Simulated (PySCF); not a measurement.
# phosphorus tetramer (P4): core binding energies at several levels of theory

How much do the core binding energies of phosphorus tetramer (P4) (`p12p3p1p23`) depend on the level of theory, and what does each level cost?

Programs: PySCF 2.14.0, with density-fitted response routines of our own. Each step states its level of theory. These are calculated values for one molecule in the gas phase, unless marked as measured. Atoms are numbered from 0 throughout.

## (1) The molecule as given

4 atoms, charge 0, multiplicity 1; geometry from: GFN2-xTB. The atoms were then displaced at random by about 0.01 Å, so the start is not that level's minimum.

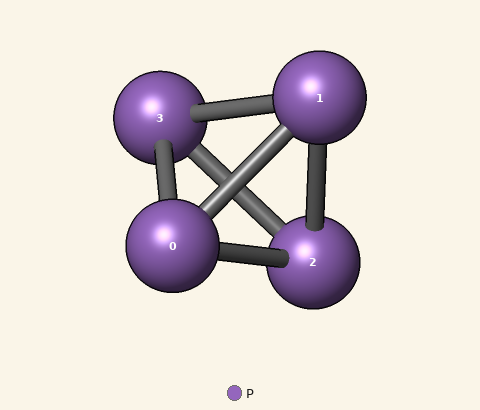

As it starts; phosphorus purple, atoms numbered.

## (2) Relaxing the molecule at PBE0-D3(BJ)/def2-SVP

What the job is given:

```
{"job": {"xc": "PBE0", "basis": "def2-SVP", "d3": "d3bj", "grid": 1, "shake": 0.01, "kind": "geom"}, "charge": 0, "multiplicity": 1}
P      1.243540    -0.199250    -0.520420
P     -0.472030     1.197510    -0.365250
P     -0.837140    -0.954260    -0.472170
P      0.103630    -0.069370     1.324830
```

On the command line:

```sh
> OMP_NUM_THREADS=1 python probes_run.py task.json out
```

One launch serves the whole session: the jobs run in the order shown.

Log:

```text
step   0  E = -1364.53314522  max force = 0.007382
step   1  E = -1364.53360066  max force = 0.002854
step   2  E = -1364.53368882  max force = 0.000190
step   3  E = -1364.53369063  max force = 0.000182
optimisation converged
```

Wall time 4.9 s (1 thread of Intel Xeon 6975P-C, shared host); peak memory 0.33 GiB.

Step by step:

```tsv
step	energy from step 0 (eV)	largest force component (eV/Å)
0	0.0000	0.3796
1	-0.0124	0.1468
2	-0.0148	0.0098
3	-0.0148	0.0094
```

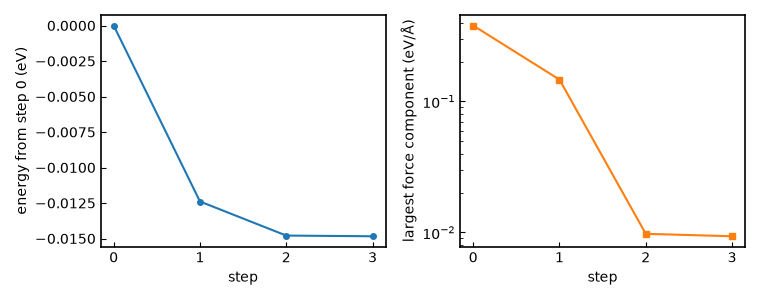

Energy and largest force along the relaxation.

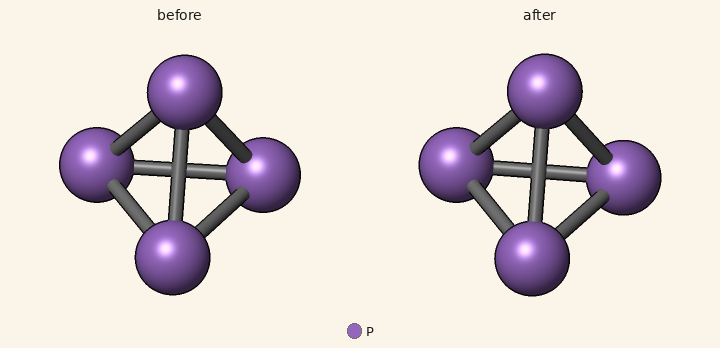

Before and after, at one scale.

Distances of close pairs at the start and the end, largest changes first:

```tsv
bond	before (Å)	after (Å)	change (Å)
P0–P3	2.173	2.201	+0.029
P0–P1	2.218	2.201	-0.017
P1–P2	2.185	2.202	+0.016
P0–P2	2.214	2.200	-0.014
P2–P3	2.213	2.200	-0.013
P1–P3	2.189	2.201	+0.012
```

The final coordinates are the input of the step that follows.

```tsv
at the end point	value
point group (found at 0.08 Å tolerance)	Td (approximate: the rotational constants differ)
rotational constants (GHz, main isotopes)	3.369, 3.369, 3.367
dipole moment (D)	0.00
```

## (3) Core-electron binding energies: SCAN, X2C

What the job is given:

```
{"job": {"kind": "xps"}, "charge": 0, "multiplicity": 1}
P      1.235819    -0.202008    -0.532006
P     -0.450430     1.204570    -0.381749
P     -0.827299    -0.963205    -0.455703
P      0.079911    -0.064727     1.336447
```

Level: delta-SCF UKS SCAN, pcX-2 on the ionised atom, pcseg-1 elsewhere, spin-free X2C.

Log:

```text
ground state, core basis on atom 0 (P), 114 functions
  cycle   1  E = -1368.54254897  |g| = 1.74e-01
  cycle   2  E = -1368.53391737  |g| = 2.22e-01
  cycle   3  E = -1368.54891492  |g| = 6.41e-02
  cycle   4  E = -1368.54942733  |g| = 5.45e-02
  cycle   5  E = -1368.55045650  |g| = 2.49e-03
  cycle   6  E = -1368.55045745  |g| = 3.03e-04
  E(ground) = -1368.60635914 Eh
hole in P 1s of atom 0
  cycle   1  E = -1288.35908902  |g| = 4.72e+00
  cycle   2  E = -1287.53780296  |g| = 2.55e+00
  cycle   3  E = -1286.48154708  |g| = 1.78e+00
  cycle   4  E = -1289.16995580  |g| = 7.06e-01
  cycle   5  E = -1289.51414583  |g| = 1.76e-01
  cycle   6  E = -1289.52487830  |g| = 1.08e-01
  cycle   7  E = -1289.53131308  |g| = 1.75e-02
  cycle   8  E = -1289.53140905  |g| = 1.25e-02
  cycle   9  E = -1289.53149261  |g| = 6.40e-03
  cycle  10  E = -1289.53152860  |g| = 9.89e-04
  cycle  11  E = -1289.53152604  |g| = 3.87e-04
  E(ion) = -1289.58809491 Eh   <S^2> = 0.7533   hole on atom = 1.000   binding energy = 2150.196 eV
hole in P 2p of atom 0
  cycle   1  E = -1363.09685401  |g| = 1.40e+00
  cycle   2  E = -1362.08950944  |g| = 1.73e+00
  cycle   3  E = -1363.01470870  |g| = 7.96e-01
  cycle   4  E = -1363.46197178  |g| = 2.55e-01
  cycle   5  E = -1363.50172890  |g| = 8.57e-02
  cycle   6  E = -1363.50559196  |g| = 2.99e-02
  cycle   7  E = -1363.50608699  |g| = 5.45e-03
  cycle   8  E = -1363.50610040  |g| = 5.09e-03
  cycle   9  E = -1363.50611268  |g| = 3.56e-03
  cycle  10  E = -1363.50612461  |g| = 9.70e-04
  cycle  11  E = -1363.50612788  |g| = 3.28e-04
  E(ion) = -1363.57399479 Eh   <S^2> = 0.7576   hole on atom = 1.002   binding energy = 136.938 eV
  2p3/2 = 136.616 eV   2p1/2 = 137.503 eV
```

It took 2.3 s on 1 thread of Intel Xeon 6975P-C, shared host; peak memory 0.33 GiB.

The holes in one table. −ε is the ground-state orbital energy:

```tsv
hole	stands for	ΔSCF (eV; 2p as the shell's mean)	−ε (eV)	⟨S²⟩
P1s on P0	P0, P1, P2, P3	2150.20	2093.6	0.753
P2p on P0	P0, P1, P2, P3	136.91	126.5	0.758
```

Each hole run stands for the others of its class of like atoms.

With the spin-orbit splitting: P0 2p3/2 136.62, 2p1/2 137.50 eV. The table gives each 2p level as the mean over the whole 2p shell (two parts 2p3/2, one part 2p1/2), which differs a little from the single hole in the log.

## (4) Core holes by ΔSCF: B3LYP, X2C

Settings changed since step 3:

```diff
@@ -1,2 +1,2 @@
-{"job": {"kind": "xps"}, "charge": 0, "multiplicity": 1}
+{"job": {"kind": "xps", "xc": "B3LYP"}, "charge": 0, "multiplicity": 1}
 P      1.235819    -0.202008    -0.532006
```

Level: delta-SCF UKS B3LYP, pcX-2 on the ionised atom, pcseg-1 elsewhere, spin-free X2C.

Log:

```text
ground state, core basis on atom 0 (P), 114 functions
  cycle   1  E = -1368.53785731  |g| = 8.70e-02
  cycle   2  E = -1368.53821679  |g| = 6.47e-02
  cycle   3  E = -1368.53928335  |g| = 3.09e-02
  cycle   4  E = -1368.53951534  |g| = 1.29e-02
  cycle   5  E = -1368.53956500  |g| = 3.60e-03
  cycle   6  E = -1368.53956882  |g| = 2.29e-04
  E(ground) = -1368.53922817 Eh
hole in P 1s of atom 0
  cycle   1  E = -1288.41974839  |g| = 4.76e+00
  cycle   2  E = -1287.83211597  |g| = 2.51e+00
  cycle   3  E = -1287.24546907  |g| = 1.65e+00
  cycle   4  E = -1289.25816048  |g| = 6.82e-01
  cycle   5  E = -1289.58021608  |g| = 1.24e-01
  cycle   6  E = -1289.58467345  |g| = 8.16e-02
  cycle   7  E = -1289.58850477  |g| = 7.88e-03
  cycle   8  E = -1289.58853983  |g| = 2.37e-03
  cycle   9  E = -1289.58854135  |g| = 1.82e-03
  cycle  10  E = -1289.58854343  |g| = 4.66e-04
  E(ion) = -1289.58815798 Eh   <S^2> = 0.7528   hole on atom = 1.000   binding energy = 2148.368 eV
hole in P 2p of atom 0
  cycle   1  E = -1363.11248888  |g| = 1.38e+00
  cycle   2  E = -1362.35915544  |g| = 1.61e+00
  cycle   3  E = -1363.23352901  |g| = 6.18e-01
  cycle   4  E = -1363.48866788  |g| = 2.06e-01
  cycle   5  E = -1363.51458249  |g| = 6.11e-02
  cycle   6  E = -1363.51669516  |g| = 9.62e-03
  cycle   7  E = -1363.51674257  |g| = 2.35e-03
  cycle   8  E = -1363.51674615  |g| = 1.36e-03
  cycle   9  E = -1363.51674736  |g| = 3.11e-04
  E(ion) = -1363.51640143 Eh   <S^2> = 0.7537   hole on atom = 1.002   binding energy = 136.678 eV
  2p3/2 = 136.371 eV   2p1/2 = 137.253 eV
```

It took 3.8 s on 1 thread of Intel Xeon 6975P-C, shared host; peak memory 0.37 GiB.

The holes in one table. −ε is the ground-state orbital energy:

```tsv
hole	stands for	ΔSCF (eV; 2p as the shell's mean)	−ε (eV)	⟨S²⟩
P1s on P0	P0, P1, P2, P3	2148.37	2103.1	0.753
P2p on P0	P0, P1, P2, P3	136.67	128.7	0.754
```

Each hole run stands for the others of its class of like atoms.

With the spin-orbit splitting: P0 2p3/2 136.37, 2p1/2 137.25 eV. The table gives each 2p level as the mean over the whole 2p shell (two parts 2p3/2, one part 2p1/2), which differs a little from the single hole in the log.

## (5) X-ray photoelectron lines: PBE0, X2C

What the job is given:

```
{"job": {"kind": "xps", "xc": "PBE0"}, "charge": 0, "multiplicity": 1}
P      1.235819    -0.202008    -0.532006
P     -0.450430     1.204570    -0.381749
P     -0.827299    -0.963205    -0.455703
P      0.079911    -0.064727     1.336447
```

Method: delta-SCF UKS PBE0, pcX-2 on the ionised atom, pcseg-1 elsewhere, spin-free X2C.

Log:

```text
ground state, core basis on atom 0 (P), 114 functions
  cycle   1  E = -1367.96561152  |g| = 8.97e-02
  cycle   2  E = -1367.96657017  |g| = 3.98e-02
  cycle   3  E = -1367.96669358  |g| = 3.13e-02
  cycle   4  E = -1367.96699784  |g| = 9.22e-03
  cycle   5  E = -1367.96701692  |g| = 3.35e-03
  cycle   6  E = -1367.96702297  |g| = 2.63e-04
  E(ground) = -1367.96665303 Eh
hole in P 1s of atom 0
  cycle   1  E = -1287.86751299  |g| = 4.76e+00
  cycle   2  E = -1287.50193173  |g| = 2.35e+00
  cycle   3  E = -1287.06569041  |g| = 1.54e+00
  cycle   4  E = -1288.79771276  |g| = 5.78e-01
  cycle   5  E = -1289.03032305  |g| = 9.96e-02
  cycle   6  E = -1289.03357585  |g| = 6.14e-02
  cycle   7  E = -1289.03571351  |g| = 5.86e-03
  cycle   8  E = -1289.03573456  |g| = 1.85e-03
  cycle   9  E = -1289.03573614  |g| = 1.27e-03
  cycle  10  E = -1289.03573772  |g| = 4.03e-04
  E(ion) = -1289.03532967 Eh   <S^2> = 0.7530   hole on atom = 1.000   binding energy = 2147.831 eV
hole in P 2p of atom 0
  cycle   1  E = -1362.54398094  |g| = 1.38e+00
  cycle   2  E = -1361.94775357  |g| = 1.49e+00
  cycle   3  E = -1362.70935692  |g| = 5.68e-01
  cycle   4  E = -1362.92762537  |g| = 1.72e-01
  cycle   5  E = -1362.94600893  |g| = 4.95e-02
  cycle   6  E = -1362.94739914  |g| = 7.06e-03
  cycle   7  E = -1362.94742859  |g| = 1.73e-03
  cycle   8  E = -1362.94742934  |g| = 9.29e-04
  cycle   9  E = -1362.94743149  |g| = 3.93e-04
  E(ion) = -1362.94705784 Eh   <S^2> = 0.7543   hole on atom = 1.002   binding energy = 136.590 eV
  2p3/2 = 136.285 eV   2p1/2 = 137.164 eV
```

Wall time 3.6 s (1 thread of Intel Xeon 6975P-C, shared host); peak memory 0.37 GiB.

Binding energies by hole, beside the orbital energy of the ground state; the difference holds orbital relaxation and, for a density functional, its self-interaction error:

```tsv
hole	stands for	ΔSCF (eV; 2p as the shell's mean)	−ε (eV)	⟨S²⟩
P1s on P0	P0, P1, P2, P3	2147.83	2107.4	0.753
P2p on P0	P0, P1, P2, P3	136.58	129.9	0.754
```

Each hole run stands for the others of its class of like atoms.

With the spin-orbit splitting: P0 2p3/2 136.29, 2p1/2 137.16 eV. The table gives each 2p level as the mean over the whole 2p shell (two parts 2p3/2, one part 2p1/2), which differs a little from the single hole in the log.

## (6) Core-electron binding energies: PBE, X2C

What the job is given:

```
{"job": {"kind": "xps", "xc": "PBE"}, "charge": 0, "multiplicity": 1}
P      1.235819    -0.202008    -0.532006
P     -0.450430     1.204570    -0.381749
P     -0.827299    -0.963205    -0.455703
P      0.079911    -0.064727     1.336447
```

With the program's defaults for keys left out, this is: delta-SCF UKS PBE, pcX-2 on the ionised atom, pcseg-1 elsewhere, spin-free X2C.

Log:

```text
ground state, core basis on atom 0 (P), 114 functions
  cycle   1  E = -1367.87141444  |g| = 1.72e-01
  cycle   2  E = -1367.86134324  |g| = 2.34e-01
  cycle   3  E = -1367.87915062  |g| = 3.37e-02
  cycle   4  E = -1367.87903137  |g| = 3.24e-02
  cycle   5  E = -1367.87937985  |g| = 7.79e-03
  cycle   6  E = -1367.87940472  |g| = 2.77e-04
  cycle   7  E = -1367.87940525  |g| = 1.38e-04
  E(ground) = -1367.87894010 Eh
hole in P 1s of atom 0
  cycle   1  E = -1287.82086629  |g| = 4.80e+00
  cycle   2  E = -1286.52075448  |g| = 2.87e+00
  cycle   3  E = -1282.88436035  |g| = 2.23e+00
  cycle   4  E = -1288.28939827  |g| = 1.01e+00
  cycle   5  E = -1288.96731399  |g| = 2.32e-01
  cycle   6  E = -1288.96543809  |g| = 2.16e-01
  cycle   7  E = -1288.99385833  |g| = 3.95e-02
  cycle   8  E = -1288.99470908  |g| = 2.31e-02
  cycle   9  E = -1288.99493407  |g| = 1.40e-02
  cycle  10  E = -1288.99507020  |g| = 3.91e-03
  cycle  11  E = -1288.99508113  |g| = 7.63e-04
  cycle  12  E = -1288.99507963  |g| = 5.53e-05
  E(ion) = -1288.99456960 Eh   <S^2> = 0.7521   hole on atom = 1.000   binding energy = 2146.553 eV
hole in P 2p of atom 0
  cycle   1  E = -1362.46973300  |g| = 1.39e+00
  cycle   2  E = -1361.12846180  |g| = 1.93e+00
  cycle   3  E = -1362.31966195  |g| = 8.43e-01
  cycle   4  E = -1362.80793943  |g| = 3.13e-01
  cycle   5  E = -1362.86574843  |g| = 1.13e-01
  cycle   6  E = -1362.87293974  |g| = 2.64e-02
  cycle   7  E = -1362.87328988  |g| = 8.50e-03
  cycle   8  E = -1362.87332350  |g| = 5.29e-03
  cycle   9  E = -1362.87334394  |g| = 1.23e-03
  cycle  10  E = -1362.87334678  |g| = 1.38e-04
  E(ion) = -1362.87288134 Eh   <S^2> = 0.7524   hole on atom = 1.002   binding energy = 136.222 eV
  2p3/2 = 135.910 eV   2p1/2 = 136.797 eV
```

Wall time 1.7 s (1 thread of Intel Xeon 6975P-C, shared host); peak memory 0.37 GiB.

Binding energies by hole, beside the orbital energy of the ground state; the difference holds orbital relaxation and, for a density functional, its self-interaction error:

```tsv
hole	stands for	ΔSCF (eV; 2p as the shell's mean)	−ε (eV)	⟨S²⟩
P1s on P0	P0, P1, P2, P3	2146.55	2082.3	0.752
P2p on P0	P0, P1, P2, P3	136.21	123.7	0.752
```

Each hole run stands for the others of its class of like atoms.

With the spin-orbit splitting: P0 2p3/2 135.91, 2p1/2 136.80 eV. The table gives each 2p level as the mean over the whole 2p shell (two parts 2p3/2, one part 2p1/2), which differs a little from the single hole in the log.

(Continued in part 2 of 2.)
